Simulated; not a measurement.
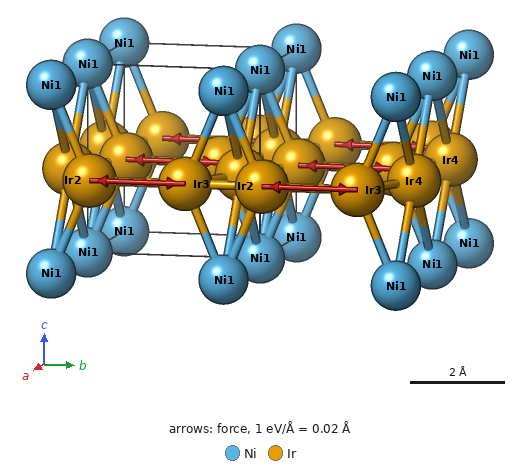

Starting geometry of crystalline NiIr$_{3}$ (a generated structure, set up in Pmmm) (coarse preliminary run) with the computed forces as red arrows. Style: ball-and-stick. Shown: the cell of the calculation, repeated 2 × 2 × 1 with one cell outlined, slightly off an axis.

Theory: DFT PBE, scalar-relativistic, plane waves, PAW. (plane-wave cutoff 420 eV; k-point mesh 6 × 4 × 4; occupations gaussian; smearing width 0.1 eV; collinear spin; cell and atoms relaxed; force threshold 0.04 eV/Å; at most 70 steps)

Question: Is this structure relaxed? If not, where do the atoms go?

Answer: It isn't relaxed: the largest force vector, on Ir atoms, is 98.49 eV/Å. The atoms end up moving mostly along the starting forces (cosine between the two patterns 1.00). The largest moves relative to the cell, 0.43 Å, are those of Ir2 and Ir3. Ir2 goes along +b. Ni stays in place. The volume changes by +50.1 %, with a 3.280 → 3.693 Å (+12.6 %), b 3.816 → 5.770 Å (+51.2 %), c 4.098 → 3.614 Å (−11.8 %). Some distances before and after: Ir2–Ir3 1.700 → 3.423 Å, Ir2–Ir4 1.847 → 2.518 Å, Ni1–Ir2 2.218 → 2.489 Å, Ir2–Ir3 (another image) 2.116 → 2.347 Å. Bonds break: Ir2–Ir3 (1.70 → 3.42 Å). Among the angles between lasting bonds that change: Ni1–Ir2–Ni1 134.9° → 93.1°, Ir4–Ir2–Ir4 125.2° → 94.3°, Ni1–Ir2–Ir3 112.5° → 133.4°. The space group stays Pmmm (No. 47). After 18 accepted moves (22 points after the start) the energy has fallen by 13655 meV per atom. Largest force component: 98 eV/Å at the start, 0.024 eV/Å at the end. The pressure goes from 520.07 to −0.03 GPa. The line search rejected the trial step at point 19 of the run. At 3 points the geometry stayed and the basis and grid were re-selected for the new cell (energy shift of 319 meV per atom at most each time). The program noted that the starting moments weren't kept. The run may lie on a higher electronic state than the lowest, so the end point isn't shown to be the ground-state structure.

Limits of the set-up: the k-point mesh is coarse for a cell with partly filled bands.

Run time: a run of the PBE cell relaxation behind this (4 atoms in its input) took 2.9 min (wall time) on 4 threads of Intel Xeon at 2.7 GHz, with a peak memory of 0.58 GiB. Launch command: `dft run input.yaml --threads 4 --pin off --max-ram 8192MiB --backend cpu --events-out ev --progress --plain --runs-dir out`. The host was shared, and the program was a development build.
